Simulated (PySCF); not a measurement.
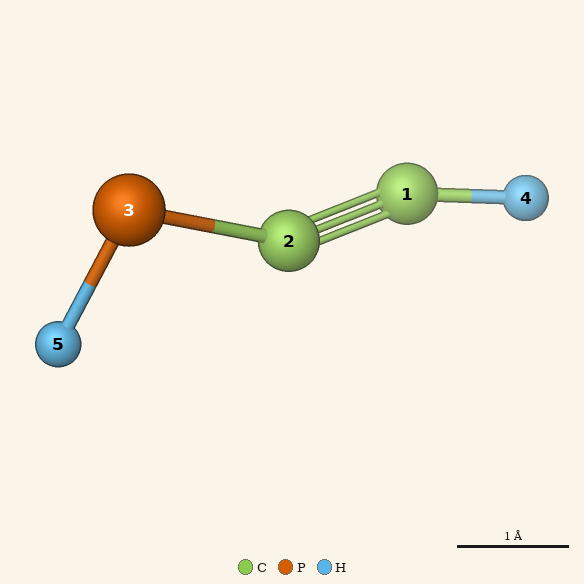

Orthographic view. Atoms fade into the background with distance from the viewer. State: charge −1, singlet. Geometry: a distorted geometry made from a computed GFN2-xTB structure, not a minimum.

Write a MOL file (V2000) with the atoms in numerical order, bonds sorted by atom number with the orders drawn, and coordinates in the frame of the picture: x right, y up, z towards the viewer, origin at the mean position.

```
C2H2P
                    3D

  5  4  0  0  0  0  0  0  0  0999 V2000
    1.1300    0.3900   -0.5600 C   0  0  0  0  0  0  0  0  0  0  0  0
    0.0600   -0.0300    0.0000 C   0  0  0  0  0  0  0  0  0  0  0  0
   -1.3800    0.2500    0.9000 P   0  0  0  0  0  0  0  0  0  0  0  0
    2.2000    0.3600   -0.7800 H   0  0  0  0  0  0  0  0  0  0  0  0
   -2.0200   -0.9600    0.4300 H   0  0  0  0  0  0  0  0  0  0  0  0
  1  2  3  0
  1  4  1  0
  2  3  1  0
  3  5  1  0
M  CHG  1   3  -1
M  END
```

Time and hardware: the PBE0/pcSseg-1 NMR shielding run behind this (5 atoms in its input) took 6.4 s (wall time) on one thread of Intel Xeon Platinum 8259CL, with a peak memory of 0.3 GiB. The host was shared with other jobs, which can slow a run.
